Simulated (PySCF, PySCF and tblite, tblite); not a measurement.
# C6H12F2O2Si: telling isomers apart by computed NMR, part 4 of 4

PySCF and tblite. Atoms count from 0. Earlier steps stand in the parts before.

### 17 The ensemble, isomer D: properties at B97-2/pcSseg-1 in cyclohexane

What the job is given:

```
{"job": {"study": "conf", "smiles": "C[Si](C)(C)[C@@H]1O[C@@H](F)O[C@@H]1F", "search": {"seed": 8488, "n_embed": 90, "ff_keep": 18, "window": 2.5, "nmax": 3, "temps": [250, 298.15, 350], "t_ref": 298.15, "order": 0.002}, "level": {"nmr": {"xc": "B97-2", "basis": "pcSseg-1", "solvent": "cyclohexane"}, "sp": {"xc": "PBE0", "basis": "def2-SVP", "solvent": "cyclohexane"}}, "kind": "conf"}, "charge": 0, "multiplicity": 1}
C     -1.023864     0.236969     1.911240
Si    -1.003305     0.087209     0.017718
C     -2.012026    -1.415797    -0.575342
C     -1.556939     1.684260    -0.863722
C      0.807891    -0.272596    -0.550116
O      1.359220    -1.270452     0.325340
C      2.693936    -1.086949     0.287570
F      3.236361    -1.781509    -0.790382
O      2.973138     0.248120     0.091269
C      1.815987     0.856688    -0.388043
F      1.400059     1.772254     0.554213
H     -0.457299     1.100270     2.247077
H     -0.587118    -0.645732     2.369985
H     -2.038742     0.339312     2.283724
H     -3.035158    -1.360999    -0.218022
H     -2.047499    -1.477309    -1.659326
H     -1.582176    -2.342613    -0.207252
H     -2.597975     1.898674    -0.646055
H     -1.459283     1.606408    -1.943160
H     -0.972222     2.539572    -0.539059
H      0.870395    -0.640608    -1.580148
H      3.194807    -1.485789     1.176419
H      2.017059     1.437602    -1.293849
```

The program printed:

```text
conformer  sym    E(xTB)   E(DFT)   G(298.15 K)  weight  dipole/D
    1     C1      0.000    0.000    0.000   1.0000    2.373

mean shielding (ppm) by class
class atoms           250 K   298.15 K      350 K
  0 C  0,2,3        188.644    188.644    188.644
  1 Si 1            352.404    352.404    352.404
  2 C  4            110.076    110.076    110.076
  3 O  5            228.027    228.027    228.027
  4 C  6             61.961     61.961     61.961
  5 F  7            271.113    271.113    271.113
  6 O  8            160.209    160.209    160.209
  7 C  9             71.401     71.401     71.401
  8 F  10           318.404    318.404    318.404
  9 H  11,12,13      31.562     31.562     31.562
 10 H  20            27.782     27.782     27.782
 11 H  21            25.031     25.031     25.031
 12 H  22             25.49      25.49      25.49
```

It took 96 s on 1 thread of Arm Neoverse V1, shared host. This counts the runs that the step sums up.

The search (ETKDG and KDG, MMFF94s, GFN2-xTB) embedded 90 structures, kept 2 distinct ones after the force field and 1 after xTB; 1 was carried on (window 2.5 kcal/mol at the search's own energies). Energies: PBE0/def2-SVP in cyclohexane with D3(BJ).

Conformer by conformer (298 K):

| no. | group | mirror pair | ΔE xTB | ΔE DFT | ΔG | weight (%) | μ (D) | C0–Si1–C4–O5 (°) | A, B, C (GHz) |
| --- | --- | --- | --- | --- | --- | --- | --- | --- | --- |
| 1 | C1 | no | 0.00 | 0.00 | 0.00 | 100.0 | 2.37 | 44 | 1.46, 0.68, 0.58 |

Energies in kcal/mol. ΔG holds xTB vibrations and rotation, symmetry numbers and mirror pairs.

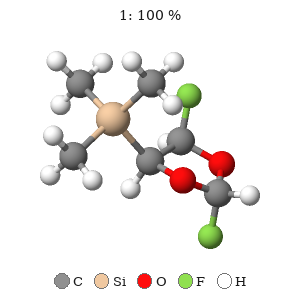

The one conformer.

Shifts against references run at the same level (29Si TMS 354.3, 13C TMS 186.5, 1H TMS 31.81 ppm of shielding), by class of atoms, at 298 K:

| atoms | environment | average |
| --- | --- | --- |
| C6 | sp3 carbon bearing two oxygens | 124.6 |
| C9 | sp3 CH bonded to F and O | 115.1 |
| C4 | sp3 CH bonded to O and Si | 76.5 |
| C0, C2, C3 | methyl carbon bonded to Si | -2.1 |
| H21 | hydrogen on an sp3 carbon bearing two oxygens | 6.78 |
| H22 | hydrogen on an sp3 CH bonded to F and O | 6.32 |
| H20 | hydrogen on an sp3 CH bonded to O and Si | 4.03 |
| H11, H12, H13 and 6 more | hydrogen on a methyl carbon bonded to Si | 0.25 |
| Si1 | silicon bonded to 4 C | 1.9 |
| O8 | ether oxygen | 160.2 (σ) |
| O5 | ether oxygen | 228.0 (σ) |
| F7 | fluorine on an sp3 carbon | 271.1 (σ) |
| F10 | fluorine on an sp3 carbon | 318.4 (σ) |

Effective distances for nuclear Overhauser effects, ⟨r⁻⁶⟩^(−1/6) over all pairs of two classes (Å): H20···H22 2.39; H11···H20 3.63; H20···H21 3.70.

### 18 Shieldings, isomer B, conformer 1: BP86/pcSseg-1 in methanol

What the job is given:

```
{"job": {"xc": "BP86", "basis": "pcSseg-1", "solvent": "methanol", "kind": "nmr", "pop": false}, "charge": 0, "multiplicity": 1}
C     -0.511477     0.776736    -1.907716
Si    -0.834561    -0.043264    -0.212458
C     -2.335517     0.849648     0.583738
C     -1.194099    -1.906656    -0.340260
C      0.666702     0.195395     1.025203
O      1.418266    -1.054210     0.979439
C      2.341968    -0.882089     0.008930
F      1.738843    -1.170712    -1.223553
O      2.714583     0.448969    -0.034386
C      1.773625     1.198938     0.666112
F      2.352467     1.675886     1.818282
H     -0.388225     1.863595    -1.833006
H     -1.349007     0.618552    -2.597780
H      0.377393     0.404510    -2.424614
H     -2.161353     1.920811     0.738177
H     -3.244759     0.779034    -0.023828
H     -2.599156     0.443000     1.566566
H     -1.305634    -2.376639     0.643892
H     -0.407404    -2.468668    -0.852969
H     -2.123285    -2.115067    -0.883413
H      0.395714     0.345184     2.079045
H      3.196850    -1.562517     0.093744
H      1.473313     2.086549     0.094735
```

The program printed:

```text
coarse grid: 19928 points
cycle   1  E = -875.0661774485  dE =  1.195e+00  |g| = 1.241e+00  |ddm| = 4.292e+00
cycle   2  E = -874.5196521578  dE =  5.465e-01  |g| = 2.109e+00  |ddm| = 2.156e+00
cycle   3  E = -875.3496295100  dE = -8.300e-01  |g| = 1.939e-01  |ddm| = 1.435e+00
cycle   4  E = -875.3564485342  dE = -6.819e-03  |g| = 7.943e-02  |ddm| = 1.799e-01
cycle   5  E = -875.3577018506  dE = -1.253e-03  |g| = 2.105e-02  |ddm| = 6.154e-02
cycle   6  E = -875.3577658744  dE = -6.402e-05  |g| = 1.036e-02  |ddm| = 1.984e-02
cycle   7  E = -875.3577834631  dE = -1.759e-05  |g| = 1.628e-03  |ddm| = 7.223e-03
cycle   8  E = -875.3577839332  dE = -4.701e-07  |g| = 3.990e-04  |ddm| = 1.630e-03
final grid: 189264 points
cycle   9  E = -875.4948382391  dE = -8.927e-05  |g| = 1.282e-02  |ddm| = 4.200e-02
cycle  10  E = -875.4947641352  dE =  7.410e-05  |g| = 2.392e-02  |ddm| = 2.128e-02
cycle  11  E = -875.4948664580  dE = -1.023e-04  |g| = 1.988e-03  |ddm| = 1.468e-02
cycle  12  E = -875.4948671543  dE = -6.963e-07  |g| = 6.907e-04  |ddm| = 1.750e-03
cycle  13  E = -875.4948672328  dE = -7.844e-08  |g| = 1.820e-04  |ddm| = 5.066e-04
cycle  14  E = -875.4948672376  dE = -4.851e-09  |g| = 4.374e-05  |ddm| = 1.375e-04
cycle  15  E = -875.4948672380  dE = -3.411e-10  |g| = 1.314e-05  |ddm| = 3.710e-05
converged SCF energy = -875.4948672380

GIAO shielding tensors (ppm)
atom      isotropic    diamagn.    paramagn.     s11        s22        s33       span
  0 C      184.615     254.686     -70.071    178.970    181.722    193.152     14.181
  1 Si     327.640     881.873    -554.233    311.580    321.547    349.791     38.211
  2 C      181.865     253.145     -71.280    176.285    179.532    189.779     13.494
  3 C      182.094     253.730     -71.637    176.432    181.565    188.285     11.853
  4 C       93.669     254.901    -161.231     70.011     86.443    124.553     54.542
  5 O      207.158     400.804    -193.646    140.017    184.807    296.651    156.634
  6 C       51.615     243.132    -191.516     26.892     60.915     67.038     40.146
  7 F      232.175     481.997    -249.823    123.976    244.461    328.086    204.110
  8 O      144.823     399.348    -254.525    113.946    131.467    189.057     75.111
  9 C       63.122     250.806    -187.684     36.895     64.612     87.859     50.964
 10 F      290.037     471.201    -181.164    187.968    316.664    365.480    177.511
 11 H       31.369      31.978      -0.610     27.558     28.765     37.783     10.225
 12 H       31.362      30.382       0.980     26.988     28.462     38.636     11.648
 13 H       31.000      32.832      -1.832     25.443     30.886     36.670     11.227
 14 H       31.289      31.477      -0.188     27.010     29.171     37.687     10.677
 15 H       31.311      29.813       1.497     27.091     28.517     38.323     11.232
 16 H       31.258      31.152       0.106     27.010     28.790     37.975     10.965
 17 H       31.093      31.441      -0.349     27.148     28.480     37.650     10.502
 18 H       30.913      32.340      -1.427     25.449     30.869     36.422     10.973
 19 H       31.329      30.046       1.283     26.934     28.275     38.777     11.843
 20 H       26.865      32.880      -6.015     24.148     26.496     29.951      5.803
 21 H       24.512      26.317      -1.805     20.568     22.519     30.450      9.883
 22 H       25.026      31.075      -6.049     20.918     26.312     27.849      6.931
```

It took 47 s on 1 thread of Arm Neoverse V1, shared host; peak memory 1.2 GiB.

This run: HOMO -6.55 eV, LUMO 0.45 eV; dipole 1.96 D.

### 19 Boltzmann average, isomer B: properties at BP86/pcSseg-1 in methanol

What the job is given:

```
{"job": {"study": "conf", "smiles": "C[Si](C)(C)[C@H]1O[C@@H](F)O[C@@H]1F", "search": {"seed": 8488, "n_embed": 90, "ff_keep": 18, "window": 2.5, "nmax": 3, "temps": [250, 298.15, 350], "t_ref": 298.15, "order": 0.002}, "level": {"nmr": {"xc": "BP86", "basis": "pcSseg-1", "solvent": "methanol"}, "alter": {"geometry": "GFN1-xTB"}, "change": "BP86/pcSseg-1; solvent methanol; GFN1-xTB geometries"}, "kind": "conf"}, "charge": 0, "multiplicity": 1}
C     -0.511477     0.776736    -1.907716
Si    -0.834561    -0.043264    -0.212458
C     -2.335517     0.849648     0.583738
C     -1.194099    -1.906656    -0.340260
C      0.666702     0.195395     1.025203
O      1.418266    -1.054210     0.979439
C      2.341968    -0.882089     0.008930
F      1.738843    -1.170712    -1.223553
O      2.714583     0.448969    -0.034386
C      1.773625     1.198938     0.666112
F      2.352467     1.675886     1.818282
H     -0.388225     1.863595    -1.833006
H     -1.349007     0.618552    -2.597780
H      0.377393     0.404510    -2.424614
H     -2.161353     1.920811     0.738177
H     -3.244759     0.779034    -0.023828
H     -2.599156     0.443000     1.566566
H     -1.305634    -2.376639     0.643892
H     -0.407404    -2.468668    -0.852969
H     -2.123285    -2.115067    -0.883413
H      0.395714     0.345184     2.079045
H      3.196850    -1.562517     0.093744
H      1.473313     2.086549     0.094735
```

The program printed:

```text
conformer  sym    E(xTB)   E(DFT)   G(298.15 K)  weight  dipole/D
    1     C1      0.000    0.000    0.000   1.0000    1.965

mean shielding (ppm) by class
class atoms           250 K   298.15 K      350 K
  0 C  0,2,3        182.858    182.858    182.858
  1 Si 1            327.639    327.639    327.639
  2 C  4             93.669     93.669     93.669
  3 O  5            207.158    207.158    207.158
  4 C  6             51.615     51.615     51.615
  5 F  7            232.174    232.174    232.174
  6 O  8            144.823    144.823    144.823
  7 C  9             63.122     63.122     63.122
  8 F  10           290.037    290.037    290.037
  9 H  11,12,13      31.214     31.214     31.214
 10 H  20            26.865     26.865     26.865
 11 H  21            24.512     24.512     24.512
 12 H  22            25.026     25.026     25.026
```

Run time: 47 s. Hardware: 1 thread of Arm Neoverse V1, shared host. This counts the runs that the step sums up.

Against the first level, at 298 K (shieldings, ppm; largest changes first):

| atoms | B97-2/pcSseg-1 in cyclohexane | BP86/pcSseg-1 in methanol | change |
| --- | --- | --- | --- |
| Si1 | 352.0 | 327.6 | -24.4 |
| O5 | 229.7 | 207.2 | -22.5 |
| F7 | 254.3 | 232.2 | -22.1 |
| O8 | 161.9 | 144.8 | -17.1 |
| F10 | 303.1 | 290.0 | -13.1 |
| C4 | 105.7 | 93.7 | -12.1 |
| C6 | 62.5 | 51.6 | -10.9 |
| C9 | 72.5 | 63.1 | -9.4 |
| C0, C2, C3 | 189.0 | 182.9 | -6.2 |
| H22 | 25.70 | 25.03 | -0.67 |

Weights: from PBE0/def2-SVP in cyclohexane energies 1: 100 %; from BP86/pcSseg-1 in methanol energies 1: 100 % (with a dispersion term where the level has one and the same thermal terms, so they don't follow from the SCF energies alone). Times: 95 s and 47 s.

### 20 The test of assignment

What the job is given:

```
{"job": {"study": "set", "relation": "diastereomers", "members": [{"smiles": "[CH3:1][Si:2]([CH3:3])([CH3:4])[C@@H:5]1[O:6][C@H:7]([F:8])[O:9][C@@H:10]1[F:11]"}, {"smiles": "[CH3:1][Si:2]([CH3:3])([CH3:4])[C@H:5]1[O:6][C@@H:7]([F:8])[O:9][C@@H:10]1[F:11]"}, {"smiles": "[CH3:1][Si:2]([CH3:3])([CH3:4])[C@H:5]1[O:6][C@H:7]([F:8])[O:9][C@@H:10]1[F:11]"}, {"smiles": "[CH3:1][Si:2]([CH3:3])([CH3:4])[C@@H:5]1[O:6][C@@H:7]([F:8])[O:9][C@@H:10]1[F:11]"}], "charge": 0, "search": {"seed": 8488, "n_embed": 90, "ff_keep": 18, "window": 2.5, "nmax": 3, "temps": [250, 298.15, 350], "t_ref": 298.15, "order": 0.002}, "level": {"nmr": {"xc": "B97-2", "basis": "pcSseg-1", "solvent": "cyclohexane"}, "sp": {"xc": "PBE0", "basis": "def2-SVP", "solvent": "cyclohexane"}}, "dp4": {"C": [2.0, 10], "H": [0.12, 10]}, "second_levels": [{"nmr": {"xc": "BP86", "basis": "pcSseg-1", "solvent": "methanol"}, "wide": true, "alter": {"geometry": "GFN1-xTB"}, "change": "BP86/pcSseg-1; solvent methanol; GFN1-xTB geometries"}], "kind": "set"}, "charge": 0, "multiplicity": 1}
C     -1.436952     1.972299    -0.184375
Si    -0.911155     0.140751    -0.129849
C     -1.095883    -0.615660     1.600747
C     -1.842471    -0.887809    -1.435934
C      0.928725     0.077992    -0.741243
O      1.421933    -1.279395    -0.659828
C      2.396041    -1.302870     0.275126
F      1.866594    -1.665872     1.504061
O      2.955493    -0.051867     0.375649
C      1.944395     0.855408     0.090184
F      1.383952     1.316087     1.261051
H     -0.887559     2.567112     0.538557
H     -2.492042     2.067804     0.049008
H     -1.278685     2.412275    -1.165020
H     -0.722804    -1.635522     1.627437
H     -0.546095    -0.049188     2.346479
H     -2.140136    -0.635485     1.899479
H     -1.410728    -1.879863    -1.529595
H     -1.809572    -0.422097    -2.416795
H     -2.886676    -1.004712    -1.164850
H      1.019245     0.365490    -1.792016
H      3.163669    -2.055128     0.055739
H      2.375960     1.737235    -0.393931
```

The program printed:

```text
isomer  G rel   conformers  SMILES
A     0.491      1   C[Si](C)(C)[C@@H]1O[C@H](F)O[C@@H]1F
B     2.000      1   C[Si](C)(C)[C@H]1O[C@@H](F)O[C@@H]1F
C     1.477      1   C[Si](C)(C)[C@H]1O[C@H](F)O[C@@H]1F
D     0.000      1   C[Si](C)(C)[C@@H]1O[C@@H](F)O[C@@H]1F

signals of isomer B at the second level: probabilities [0.01451, 0.93301, 0.05246, 2e-05]
```

The 4 candidates (diastereomers), with energies and dipoles from their ensembles above, at 298 K; shieldings at B97-2/pcSseg-1 in cyclohexane:

| isomer | SMILES | conformers | ΔE | ΔG | μ rms (D) |
| --- | --- | --- | --- | --- | --- |
| A | C[Si](C)(C)[C@@H]1O[C@H](F)O[C@@H]1F | 1 | 0.15 | 0.49 | 2.78 |
| B | C[Si](C)(C)[C@H]1O[C@@H](F)O[C@@H]1F | 1 | 1.82 | 2.00 | 2.31 |
| C | C[Si](C)(C)[C@H]1O[C@H](F)O[C@@H]1F | 1 | 1.84 | 1.48 | 3.83 |
| D | C[Si](C)(C)[C@@H]1O[C@@H](F)O[C@@H]1F | 1 | 0.00 | 0.00 | 2.37 |

Energies in kcal/mol.

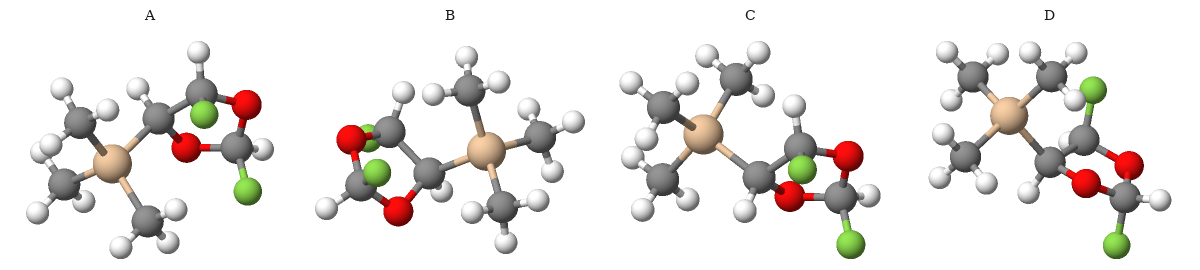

The leading conformer of each candidate.

The signals of isomer B, computed at a second level (BP86/pcSseg-1 in methanol on GFN1-xTB geometries), stand in for a spectrum. The test takes 6 C values, 6 H values (hydrogens on carbon alone). Each candidate's shieldings are matched to them by assigned atoms (like hydrogens of one group may swap) by a straight-line fit, or by a shift alone where signals are few or close (slope 1; a small slope inflates the errors), and the errors are weighed by Student-t tails (C: width 2.0 ppm, H: width 0.12 ppm).

| candidate | C slope | C mean error | C largest | H slope | H mean error | H largest | P(C) | P(H) | P(all) |
| --- | --- | --- | --- | --- | --- | --- | --- | --- | --- |
| A | 0.96 | 0.9 | 2.2 | 0.97 | 0.11 | 0.31 | 46.2 | 0.6 | 1.5 |
| B | 0.96 | 0.8 | 2.5 | 0.97 | 0.06 | 0.14 | 52.0 | 35.5 | 93.3 |
| C | 0.96 | 1.6 | 4.9 | 0.95 | 0.05 | 0.14 | 1.6 | 63.6 | 5.2 |
| D | 0.96 | 2.2 | 6.6 | 0.96 | 0.13 | 0.39 | 0.2 | 0.2 | 0.0 |

Errors in ppm, probabilities in per cent.

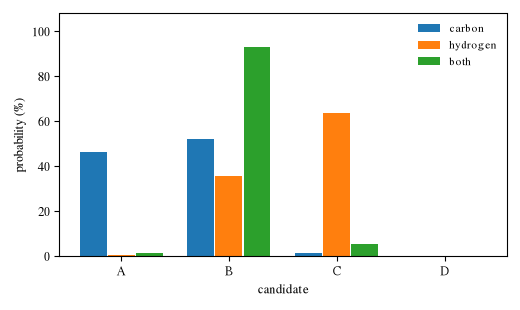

Probabilities for the signals of isomer B.

### 21 Results

What follows sums up all 4 parts.

| quantity | value |
| --- | --- |
| conformers, isomer A | 1; the first in weight is no. 1 (C1), 100 % at 298 K |
| root-mean-square dipole, isomer A | 2.78 D |
| averaged 13C shifts, isomer A (B97-2/pcSseg-1 in cyclohexane) | 123.1, 114.8, 81.8, -1.5 ppm |
| averaged 1H shifts, isomer A (B97-2/pcSseg-1 in cyclohexane) | 6.70, 6.46, 4.13, 0.23 ppm |
| averaged 29Si shifts, isomer A (B97-2/pcSseg-1 in cyclohexane) | -0.5 ppm |
| conformers, isomer B | 1; the first in weight is no. 1 (C1), 100 % at 298 K |
| root-mean-square dipole, isomer B | 2.31 D |
| averaged 13C shifts, isomer B (B97-2/pcSseg-1 in cyclohexane) | 124.0, 114.0, 80.8, -2.5 ppm |
| averaged 1H shifts, isomer B (B97-2/pcSseg-1 in cyclohexane) | 6.81, 6.11, 4.30, 0.20 ppm |
| averaged 29Si shifts, isomer B (B97-2/pcSseg-1 in cyclohexane) | 2.4 ppm |
| conformers, isomer C | 1; the first in weight is no. 1 (C1), 100 % at 298 K |
| root-mean-square dipole, isomer C | 3.83 D |
| averaged 13C shifts, isomer C (B97-2/pcSseg-1 in cyclohexane) | 122.7, 113.9, 76.9, -3.8 ppm |
| averaged 1H shifts, isomer C (B97-2/pcSseg-1 in cyclohexane) | 6.59, 6.06, 4.15, 0.17 ppm |
| averaged 29Si shifts, isomer C (B97-2/pcSseg-1 in cyclohexane) | 1.5 ppm |
| conformers, isomer D | 1; the first in weight is no. 1 (C1), 100 % at 298 K |
| root-mean-square dipole, isomer D | 2.37 D |
| averaged 13C shifts, isomer D (B97-2/pcSseg-1 in cyclohexane) | 124.6, 115.1, 76.5, -2.1 ppm |
| averaged 1H shifts, isomer D (B97-2/pcSseg-1 in cyclohexane) | 6.78, 6.32, 4.03, 0.25 ppm |
| averaged 29Si shifts, isomer D (B97-2/pcSseg-1 in cyclohexane) | 1.9 ppm |
| lowest in free energy | A, D, within 0.5 kcal/mol of one another |
| signals of B (BP86/pcSseg-1 in methanol on GFN1-xTB geometries) | best fit B, 93 % |

What this shows: The search found one conformer for isomer A in the window, so the averages are its own values. The search found one conformer for isomer B in the window, so the averages are its own values. The search found one conformer for isomer C in the window, so the averages are its own values. The search found one conformer for isomer D in the window, so the averages are its own values. Between B97-2/pcSseg-1 in cyclohexane and BP86/pcSseg-1 in methanol, Si1 of isomer B changes most, by 24.4 ppm of raw shielding (the geometries differ too). The test names the right isomer, B, with 93 %. The stand-in spectrum is computed, so it shares conformers and some errors with the candidates; a measured one would test harder.
